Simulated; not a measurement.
**CsGe: geometry relaxation (part 1 of 2)**

CsGe (Fmmm, 4 atoms in the cell), computed with DFT PBE, scalar-relativistic, plane waves, PAW, no spin polarisation.

The structure was built on a prototype by a generator; it need not be a known phase. It belongs to a series of runs on one base structure; here: random cell with space group Fmmm (No. 69). Figures and captions count atoms from 1; the log counts them from 0 in places.

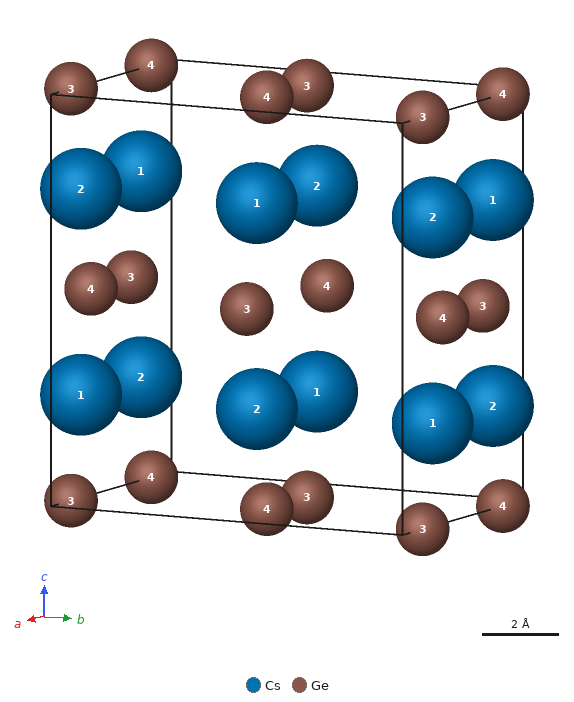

Figure 1. The input geometry (spheres-only view of the cell 4 times as large as that of the calculation, set on its symmetry axes, seen slightly off an axis; atoms are numbered from 1 in the order of the input).

Input file
```yaml
crystal:
  lattice:
    - [0.0, 5.2638773345, 5.5131036998]
    - [3.3992544658, 0.0, 5.5131036998]
    - [3.3992544658, 5.2638773345, 0.0]
  atoms:
    - { symbol: Cs, position: [0.5, 0.0, 0.5] }
    - { symbol: Cs, position: [0.0, 0.5, 0.0] }
    - { symbol: Ge, position: [0.1666666667, 0.8333333333, 0.8333333333] }
    - { symbol: Ge, position: [0.8333333333, 0.1666666667, 0.1666666667] }
basis:
  ecutwfc: 420
kpoints:
  mp_grid: { grid: [4, 4, 4] }
hamiltonian:
  xc: pbe
scf:
  occupations: { method: gaussian, width: 0.1 }
  lower_state_search: "off"
output:
  forces: true
  stress: true
  eigenvalues: true
relax:
  adjacent_minimum: "off"
  f_tol: 0.04
  max_steps: 70
  cell: { stress_tol: 0.4 }
```

Command:
```bash
dft run input.yaml --threads 1 --pin off --max-ram 2560MiB --backend cpu --events-out ev --progress --plain --runs-dir out
```

Log
```
Engine: dft, aarch64-unknown-linux-gnu
Pseudopotentials: kind: paw
Pseudopotential: Cs, paw, valence charge 9, recommended cutoff 420 eV (normal), Cs.paw
Pseudopotential: Ge, paw, valence charge 14, recommended cutoff 420 eV (normal), Ge.paw
Functional definition: PBE
  parameter kappa = 0.804
  parameter beta = 0.06672455060314922
  exchange = pbe_x(kappa = kappa, mu = beta*pi^2/3)
  correlation = pbe_c(beta = beta)
Crystal: 4 atoms, lattice volume = 197.295 Å³
Basis set: ecut = 420 eV, 3873 PW (Γ), exchange–correlation on 108×90×90 points (8 copies of the dense FFT grid, shifted against one another)
Bands: 28, of which v1, the nominal top of the filled ones, is band 23 counted from 1 (22 counted from 0)
Symmetry: 8 space group operations
Space group: Fmmm (ITA 69), of the structure as read, at distance tolerance 5.8e-5 Å
k-points: 18 of 64
Non-local potential: Cs, projectors of the file, l = 0: 3, l = 1: 2, l = 2: 2, l = 3: 2
Non-local potential: Ge, projectors of the file, l = 0: 2, l = 1: 2, l = 2: 3, l = 3: 1
PAW form: soft (Blöchl's): semilocal exchange-correlation on the pseudo side does not see the compensation charge
PAW one-centre angular grid: Cs, 194 points (default); XC on 64 Gauss nodes
PAW one-centre angular grid: Ge, 590 points (default); XC on 64 Gauss nodes
Initial density: superposition of atomic densities (neutral atoms: chi_scale 0, normalization atom), corrected by the library's trained network
Initial wavefunctions: pseudopotential atomic-orbital guess
Functional: x = pbe(κ = 0.804, μ = 0.2195149727645171), c = pbe(β = 0.06672455060314922)
SCF iter   1: F=—  HF=-19927.607632 eV  |F-HF|=—  |Δ(HF+E_count)|=         —  Δρ=5.90e-3  dr2=1.89e-1  ethr=1.77e-3  ⟨swp⟩=8.1  Hψ=2424  notcnv=0
preconditioner: auto → none  [metal: Δε(μ)=0.014 eV  Ē_g=9.040 eV  σ=0.100 eV  W_gap=0.08  n_scr=34 (ndim 8)  ℏωp=12.4 eV  f_vac=0.255  D(μ)=1.39/eV (n_scr^D=0)  sad-step TF]
SCF iter   2: F=—  HF=-19927.576112 eV  |F-HF|=—  |Δ(HF+E_count)|=   3.15e-2  Δρ=3.84e-3  dr2=1.00e-1  ethr=4.11e-4  ⟨swp⟩=1.1  Hψ=649  notcnv=0
preconditioner: auto → LDOS  [metal: Δε(μ)=0.063 eV  Ē_g=9.011 eV  σ=0.100 eV  W_gap=0.34  n_scr=34 (ndim 8)  ℏωp=12.4 eV  f_vac=0.258  D(μ)=1.54/eV (n_scr^D=2)  β→1.0]
SCF iter   3: F=—  HF=-19927.557476 eV  |F-HF|=—  |Δ(HF+E_count)|=   1.86e-2  Δρ=1.97e-3  dr2=1.15e-2  ethr=2.17e-4  ⟨swp⟩=2.0  Hψ=941  notcnv=0
SCF iter   4: F=—  HF=-19927.553477 eV  |F-HF|=—  |Δ(HF+E_count)|=   4.00e-3  Δρ=6.28e-4  dr2=1.75e-3  ethr=2.49e-5  ⟨swp⟩=2.0  Hψ=953  notcnv=0  defer=3
SCF iter   5: F=—  HF=-19927.554353 eV  |F-HF|=—  |Δ(HF+E_count)|=   8.76e-4  Δρ=2.47e-4  dr2=3.96e-4  ethr=3.81e-6  ⟨swp⟩=2.0  Hψ=914  notcnv=0  defer=3
SCF iter   6: F=—  HF=-19927.554531 eV  |F-HF|=—  |Δ(HF+E_count)|=   1.77e-4  Δρ=1.27e-4  dr2=8.29e-5  ethr=8.62e-7  ⟨swp⟩=3.1  Hψ=959  notcnv=0  defer=3
SCF iter   7: F=—  HF=-19927.554539 eV  |F-HF|=—  |Δ(HF+E_count)|=   7.96e-6  Δρ=5.25e-5  dr2=1.67e-5  ethr=1.80e-7  ⟨swp⟩=2.0  Hψ=919  notcnv=0  defer=8
SCF iter   8: F=—  HF=-19927.554537 eV  |F-HF|=—  |Δ(HF+E_count)|=   1.95e-6  Δρ=1.65e-5  dr2=1.23e-6  ethr=3.62e-8  ⟨swp⟩=2.0  Hψ=619  notcnv=0  defer=8
SCF iter   9: F=-19927.554537 eV  HF=-19927.554537 eV  |F-HF|=5.72e-8  |Δ(HF+E_count)|=   7.20e-7  Δρ=3.92e-6  dr2=5.60e-8  ethr=2.17e-10  ⟨swp⟩=6.2  Hψ=2799  notcnv=0
SCF 1 converged in 9 iterations: F = -19927.554537 eV  dr2 = 5.60e-8
  greatest PAW one-centre occupation: 0.998 electrons in one spin orbital (limit 2), on the Ge atom at site 3 (counted from 0), in its partial waves of l = 2
relax step   1: F+E_penalty+E_count = -19927.55453740 eV  Δ(F+E_penalty+E_count) = +0.000e0 eV  max|allowed force component| = 6.516e-1 eV/Å  Δτ_max = 0.0000 Å  P = +8.047 GPa  Ω = 197.295 Å³  (9 SCF iters, dr2 threshold 1.00e-7 eV, accepted)
Crystal: 4 atoms, lattice volume = 210.720 Å³
Basis set: ecut = 420 eV, 4121 PW (Γ), exchange–correlation on 108×90×90 points (8 copies of the dense FFT grid, shifted against one another)
Initial density: handed on by an earlier stage of this run
Initial wavefunctions: those handed on with the density
iter 1 solved again at ethr=5.36e-5 eV; its pass at ethr=3.10e-3 eV (dr2=2.47e-2 eV) is discarded
SCF iter   1: F=—  HF=-19928.576494 eV  |F-HF|=—  |Δ(HF+E_count)|=         —  Δρ=2.55e-3  dr2=2.63e-2  ethr=5.36e-5  ⟨swp⟩=2.0  Hψ=3002  notcnv=0
preconditioner: auto → Resta (q_TF=auto, 2.117 Å⁻¹)  ε∞=2.8  [insulator: Δε(μ)=0.154 eV  Ē_g=8.890 eV  σ=0.100 eV  W_gap=0.72  n_scr=38 (ndim 8)  ℏωp=12.0 eV  f_vac=0.300  D(μ)=1.15/eV (n_scr^D=0)  ε∞_Penn≈2.8]
SCF iter   2: F=—  HF=-19928.571844 eV  |F-HF|=—  |Δ(HF+E_count)|=   4.65e-3  Δρ=1.35e-3  dr2=7.75e-3  ethr=5.36e-5  ⟨swp⟩=1.2  Hψ=508  notcnv=0
SCF iter   3: F=—  HF=-19928.570589 eV  |F-HF|=—  |Δ(HF+E_count)|=   1.25e-3  Δρ=1.98e-4  dr2=2.02e-4  ethr=1.69e-5  ⟨swp⟩=2.6  Hψ=712  notcnv=0
SCF iter   4: F=—  HF=-19928.570739 eV  |F-HF|=—  |Δ(HF+E_count)|=   1.49e-4  Δρ=6.63e-5  dr2=2.92e-5  ethr=4.39e-7  ⟨swp⟩=2.1  Hψ=752  notcnv=0
SCF iter   5: F=—  HF=-19928.570788 eV  |F-HF|=—  |Δ(HF+E_count)|=   4.98e-5  Δρ=5.30e-5  dr2=6.23e-6  ethr=6.35e-8  ⟨swp⟩=2.1  Hψ=924  notcnv=0
SCF iter   6: F=—  HF=-19928.570787 eV  |F-HF|=—  |Δ(HF+E_count)|=   1.42e-6  Δρ=1.50e-5  dr2=5.45e-7  ethr=1.35e-8  ⟨swp⟩=2.0  Hψ=923  notcnv=0
SCF iter   7: F=-19928.570789 eV  HF=-19928.570789 eV  |F-HF|=9.53e-8  |Δ(HF+E_count)|=   2.19e-6  Δρ=3.34e-6  dr2=6.77e-8  ethr=8.70e-10  ⟨swp⟩=7.6  Hψ=2277  notcnv=0
SCF 2 converged in 7 iterations: F = -19928.570789 eV  dr2 = 6.77e-8
relax step   2: F+E_penalty+E_count = -19928.57078935 eV  Δ(F+E_penalty+E_count) = -1.016e0 eV  max|allowed force component| = 2.692e-1 eV/Å  Δτ_max = 0.0274 Å  P = +5.324 GPa  Ω = 210.720 Å³  energy of the carried Pulay correction = -5.154e-4 eV  (7 SCF iters, dr2 threshold 4.00e-7 eV, accepted)
[... from here on the SCF iterations and repeated set-up lines of each step are left out, up to the last step ...]
SCF 3 converged in 7 iterations: F = -19929.339591 eV  dr2 = 5.99e-8
relax step   3: F+E_penalty+E_count = -19929.33959090 eV  Δ(F+E_penalty+E_count) = -7.688e-1 eV  max|allowed force component| = 2.713e-1 eV/Å  Δτ_max = 0.0441 Å  P = +3.193 GPa  Ω = 229.970 Å³  energy of the carried Pulay correction = -1.198e-3 eV  (7 SCF iters, dr2 threshold 4.00e-7 eV, accepted)
SCF 4 converged in 7 iterations: F = -19929.786354 eV  dr2 = 6.84e-8
relax step   4: F+E_penalty+E_count = -19929.78635378 eV  Δ(F+E_penalty+E_count) = -4.468e-1 eV  max|allowed force component| = 2.610e-1 eV/Å  Δτ_max = 0.0595 Å  P = +1.773 GPa  Ω = 251.597 Å³  energy of the carried Pulay correction = -1.896e-3 eV  (7 SCF iters, dr2 threshold 4.00e-7 eV, accepted)
SCF 5 converged in 7 iterations: F = -19929.966797 eV  dr2 = 5.37e-8
relax step   5: F+E_penalty+E_count = -19929.96679672 eV  Δ(F+E_penalty+E_count) = -1.804e-1 eV  max|allowed force component| = 3.586e-1 eV/Å  Δτ_max = 0.0218 Å  P = +0.574 GPa  Ω = 269.850 Å³  energy of the carried Pulay correction = -2.436e-3 eV  (7 SCF iters, dr2 threshold 4.00e-7 eV, accepted)
SCF 6 converged in 7 iterations: F = -19930.040572 eV  dr2 = 5.40e-8
relax step   6: F+E_penalty+E_count = -19930.04057192 eV  Δ(F+E_penalty+E_count) = -7.378e-2 eV  max|allowed force component| = 1.001e-1 eV/Å  Δτ_max = 0.0485 Å  P = +0.096 GPa  Ω = 283.920 Å³  energy of the carried Pulay correction = -2.825e-3 eV  (7 SCF iters, dr2 threshold 4.00e-7 eV, accepted)
SCF 7 converged in 6 iterations: F = -19930.046826 eV  dr2 = 1.46e-7
relax step   7: F+E_penalty+E_count = -19930.04682642 eV  Δ(F+E_penalty+E_count) = -6.255e-3 eV  max|allowed force component| = 6.591e-3 eV/Å  Δτ_max = 0.0190 Å  P = -0.021 GPa  Ω = 287.320 Å³  energy of the carried Pulay correction = -2.915e-3 eV  (6 SCF iters, dr2 threshold 4.00e-7 eV, accepted)
SCF 8 converged in 6 iterations: F = -19930.047106 eV  dr2 = 6.41e-10
relax step   8: F+E_penalty+E_count = -19930.04710552 eV  Δ(F+E_penalty+E_count) = -2.791e-4 eV  max|allowed force component| = 2.937e-3 eV/Å  Δτ_max = 0.0002 Å  P = -0.014 GPa  Ω = 286.501 Å³  energy of the carried Pulay correction = -2.894e-3 eV  (6 SCF iters, accepted)
SCF 9 converged in 10 iterations: F = -19930.203425 eV  dr2 = 1.95e-10
relax step   9: F+E_penalty+E_count = -19930.20342493 eV  Δ(F+E_penalty+E_count) = -1.563e-1 eV  max|allowed force component| = 6.118e-3 eV/Å  Δτ_max = 0.0000 Å  P = +0.812 GPa  Ω = 286.501 Å³  stress off target by 1.43e0 GPa  SCF on the basis re-selected at this cell (its energy is not comparable with the rows above)  (10 SCF iters)
SCF 10 converged in 7 iterations: F = -19930.308287 eV  dr2 = 2.77e-8
relax step  10: F+E_penalty+E_count = -19930.30828693 eV  Δ(F+E_penalty+E_count) = -1.049e-1 eV  max|allowed force component| = 1.206e-2 eV/Å  Δτ_max = 0.0350 Å  P = +0.523 GPa  Ω = 307.176 Å³  energy of the carried Pulay correction = -8.901e-4 eV  (7 SCF iters, dr2 threshold 4.00e-7 eV, accepted)
SCF 11 converged in 7 iterations: F = -19930.380036 eV  dr2 = 1.90e-8
relax step  11: F+E_penalty+E_count = -19930.38003565 eV  Δ(F+E_penalty+E_count) = -7.175e-2 eV  max|allowed force component| = 8.930e-2 eV/Å  Δτ_max = 0.0346 Å  P = +0.345 GPa  Ω = 323.519 Å³  energy of the carried Pulay correction = -1.871e-3 eV  (7 SCF iters, dr2 threshold 4.00e-7 eV, accepted)
SCF 12 converged in 7 iterations: F = -19930.433022 eV  dr2 = 1.74e-8
relax step  12: F+E_penalty+E_count = -19930.43302162 eV  Δ(F+E_penalty+E_count) = -5.299e-2 eV  max|allowed force component| = 4.928e-2 eV/Å  Δτ_max = 0.0303 Å  P = +0.241 GPa  Ω = 337.140 Å³  energy of the carried Pulay correction = -2.630e-3 eV  (7 SCF iters, dr2 threshold 4.00e-7 eV, accepted)
SCF 13 converged in 6 iterations: F = -19930.466071 eV  dr2 = 1.67e-7
relax step  13: F+E_penalty+E_count = -19930.46607098 eV  Δ(F+E_penalty+E_count) = -3.305e-2 eV  max|allowed force component| = 3.775e-2 eV/Å  Δτ_max = 0.0286 Å  P = +0.109 GPa  Ω = 348.392 Å³  energy of the carried Pulay correction = -3.222e-3 eV  (6 SCF iters, dr2 threshold 4.00e-7 eV, accepted)
SCF 14 converged in 8 iterations: F = -19930.477674 eV  dr2 = 3.64e-10
relax step  14: F+E_penalty+E_count = -19930.47767434 eV  Δ(F+E_penalty+E_count) = -1.160e-2 eV  max|allowed force component| = 3.592e-2 eV/Å  Δτ_max = 0.0257 Å  P = -0.044 GPa  Ω = 353.291 Å³  energy of the carried Pulay correction = -3.478e-3 eV  (8 SCF iters, accepted)
SCF 15 converged in 11 iterations: F = -19930.522742 eV  dr2 = 8.42e-11
relax step  15: F+E_penalty+E_count = -19930.52274248 eV  Δ(F+E_penalty+E_count) = -4.507e-2 eV  max|allowed force component| = 4.769e-2 eV/Å  Δτ_max = 0.0000 Å  P = +0.158 GPa  Ω = 353.291 Å³  stress off target by 4.95e-1 GPa  SCF on the basis re-selected at this cell (its energy is not comparable with the rows above)  (11 SCF iters)
SCF 16 converged in 7 iterations: F = -19930.552396 eV  dr2 = 2.98e-8
relax step  16: F+E_penalty+E_count = -19930.55239579 eV  Δ(F+E_penalty+E_count) = -2.965e-2 eV  max|allowed force component| = 1.403e-2 eV/Å  Δτ_max = 0.0229 Å  P = +0.106 GPa  Ω = 356.854 Å³  energy of the carried Pulay correction = -9.371e-5 eV  (7 SCF iters, dr2 threshold 4.00e-7 eV, accepted)
SCF 17 converged in 8 iterations: F = -19930.575101 eV  dr2 = 1.08e-9
relax step  17: F+E_penalty+E_count = -19930.57510110 eV  Δ(F+E_penalty+E_count) = -2.271e-2 eV  max|allowed force component| = 2.048e-1 eV/Å  Δτ_max = 0.0274 Å  P = +0.129 GPa  Ω = 360.766 Å³  energy of the carried Pulay correction = -2.083e-4 eV  (8 SCF iters, accepted)
SCF 18 converged in 7 iterations: F = -19930.595567 eV  dr2 = 1.97e-8
relax step  18: F+E_penalty+E_count = -19930.59556651 eV  Δ(F+E_penalty+E_count) = -2.047e-2 eV  max|allowed force component| = 9.537e-2 eV/Å  Δτ_max = 0.0200 Å  P = +0.068 GPa  Ω = 362.188 Å³  energy of the carried Pulay correction = -2.659e-4 eV  (7 SCF iters, dr2 threshold 4.00e-7 eV, accepted)
SCF 19 converged in 6 iterations: F = -19930.608414 eV  dr2 = 1.48e-7
relax step  19: F+E_penalty+E_count = -19930.60841405 eV  Δ(F+E_penalty+E_count) = -1.285e-2 eV  max|allowed force component| = 5.197e-2 eV/Å  Δτ_max = 0.0197 Å  P = +0.011 GPa  Ω = 362.059 Å³  energy of the carried Pulay correction = -2.809e-4 eV  (6 SCF iters, dr2 threshold 4.00e-7 eV, accepted)
SCF 20 converged in 7 iterations: F = -19930.613482 eV  dr2 = 9.89e-9
relax step  20: F+E_penalty+E_count = -19930.61348154 eV  Δ(F+E_penalty+E_count) = -5.067e-3 eV  max|allowed force component| = 3.463e-2 eV/Å  Δτ_max = 0.0190 Å  P = -0.041 GPa  Ω = 358.766 Å³  energy of the carried Pulay correction = -2.127e-4 eV  (7 SCF iters, dr2 threshold 1.69e-7 eV, accepted)
SCF 21 converged in 10 iterations: F = -19930.626636 eV  dr2 = 5.18e-10
relax step  21: F+E_penalty+E_count = -19930.62663581 eV  Δ(F+E_penalty+E_count) = -1.315e-2 eV  max|allowed force component| = 4.644e-2 eV/Å  Δτ_max = 0.0000 Å  P = +0.026 GPa  Ω = 358.766 Å³  stress off target by 1.49e-1 GPa  SCF on the basis re-selected at this cell (its energy is not comparable with the rows above)  (10 SCF iters)
SCF 22 converged in 5 iterations: F = -19930.622867 eV  dr2 = 4.87e-8
relax step  22: F+E_penalty+E_count = -19930.62286744 eV  Δ(F+E_penalty+E_count) = +3.768e-3 eV  max|allowed force component| = 3.292e-1 eV/Å  Δτ_max = 0.0076 Å  P = -0.082 GPa  Ω = 358.766 Å³  (5 SCF iters, dr2 threshold 1.35e-7 eV, rejected (line search))
SCF 23 converged in 6 iterations: F = -19930.626695 eV  dr2 = 2.07e-9
relax step  23: F+E_penalty+E_count = -19930.62669492 eV  Δ(F+E_penalty+E_count) = -5.911e-5 eV  max|allowed force component| = 1.911e-2 eV/Å  Δτ_max = 0.0013 Å  P = +0.008 GPa  Ω = 358.766 Å³  (6 SCF iters, accepted)
iter 1 solved again at ethr=1.60e-7 eV; its pass at ethr=3.10e-3 eV (dr2=7.34e-5 eV) is discarded
SCF iter   1: F=—  HF=-19930.626718 eV  |F-HF|=—  |Δ(HF+E_count)|=         —  Δρ=7.08e-7  dr2=2.94e-9  ethr=1.60e-7  ⟨swp⟩=4.3  Hψ=3910  notcnv=0
eigensolver tolerance schedule: the retry pair's looser diagonalisation over-reported the residual by 24958.85 of it (diagonalisation noise at an unbounded share of the residual, at the tolerance the schedule requests for it); recorded, not acted on — ethr = c·dr2/N_el stays at c = 1.0e-1
preconditioner: auto → Resta (q_TF=auto, 1.937 Å⁻¹)  ε∞=2.1  [insulator: Δε(μ)=0.941 eV  Ē_g=8.750 eV  σ=0.100 eV  W_gap=1.00  n_scr=42 (ndim 8)  ℏωp=9.2 eV  f_vac=0.426  D(μ)=0.00/eV (n_scr^D=0)  ε∞_Penn≈2.1]
SCF iter   2: F=—  HF=-19930.626695 eV  |F-HF|=—  |Δ(HF+E_count)|=   2.30e-5  Δρ=7.01e-7  dr2=1.51e-9  ethr=5.57e-12  ⟨swp⟩=4.4  Hψ=2706  notcnv=0
SCF iter   3: F=-19930.626695 eV  HF=-19930.626695 eV  |F-HF|=6.95e-10  |Δ(HF+E_count)|=  4.66e-10  Δρ=3.81e-7  dr2=6.82e-10  ethr=3.28e-12  ⟨swp⟩=2.1  Hψ=1584  notcnv=0
the search or the solves at the SCF's close seem to have found levels that the self-consistency loop had missed (the run counts 1). By its estimate they hold under 1e-12 electrons; where the run keeps them, the occupations were computed again with them
SCF 24 converged in 3 iterations: F = -19930.626695 eV  dr2 = 6.82e-10
relax step  24: F+E_penalty+E_count = -19930.62669492 eV  Δ(F+E_penalty+E_count) = -4.511e-10 eV  max|allowed force component| = 1.911e-2 eV/Å  Δτ_max = 0.0000 Å  P = +0.008 GPa  Ω = 358.766 Å³  stress off target by 8.59e-2 GPa  SCF on the basis re-selected at this cell (its energy is not comparable with the rows above)  (3 SCF iters)
```

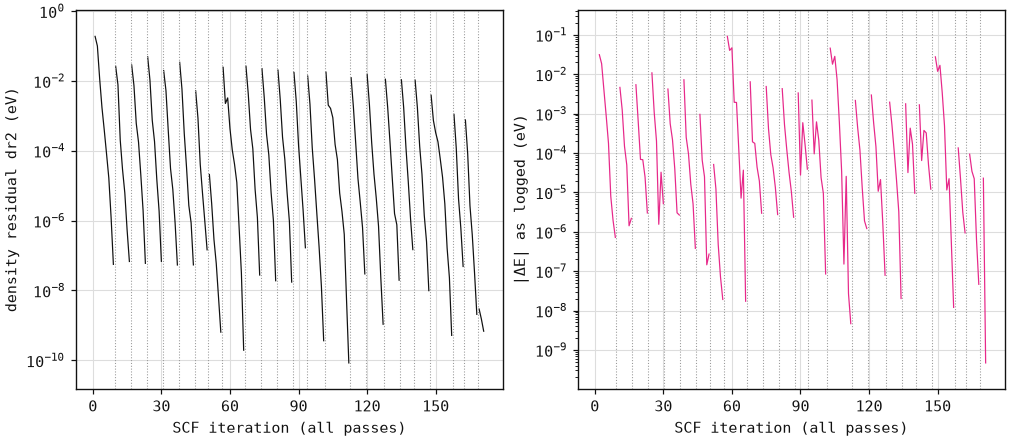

Figure 2. Convergence of the self-consistent field: density residual dr2 and size of the energy change against the SCF iteration. The dotted lines part the SCF passes of the relaxation: geometry steps, rejected trials and re-solves on a re-selected basis. The 24 passes take 3 to 11 iterations each, 171 in all.

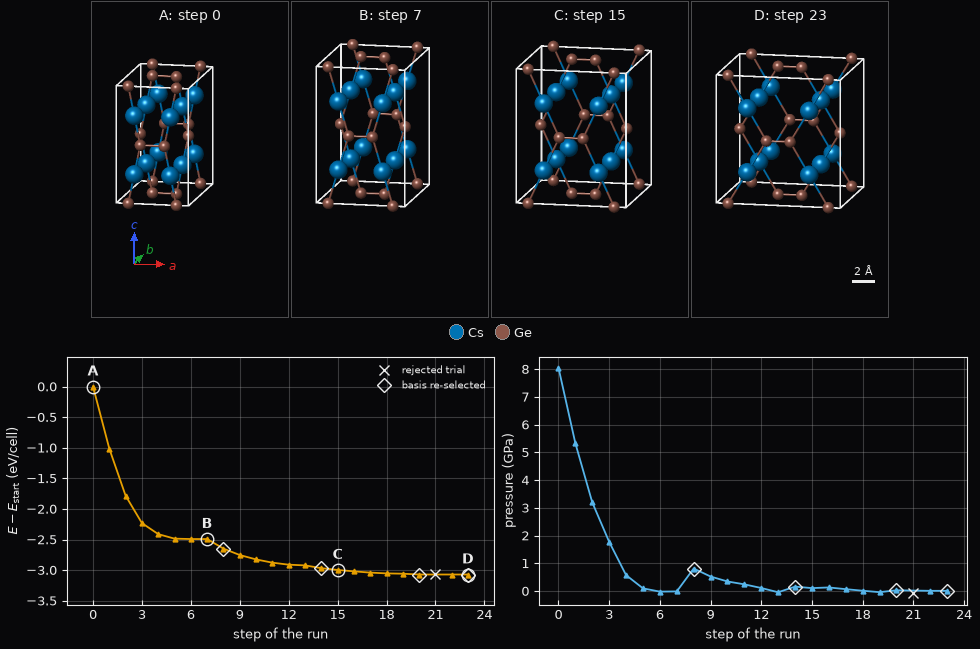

Figure 3. Frames of the relaxation (ball-and-stick view of the cell 4 times as large as that of the calculation, set on its symmetry axes, seen slightly off an axis) above the curves, on which the letters mark them (the first geometry is step 0 here and step 1 in the log).

Cost: the PBE cell relaxation behind this (4 atoms in its input) took 3.5 min of wall time on one thread of Arm Neoverse V2, with a peak memory of 0.59 GiB. The host was shared, so the time is rough. The program was a development build.
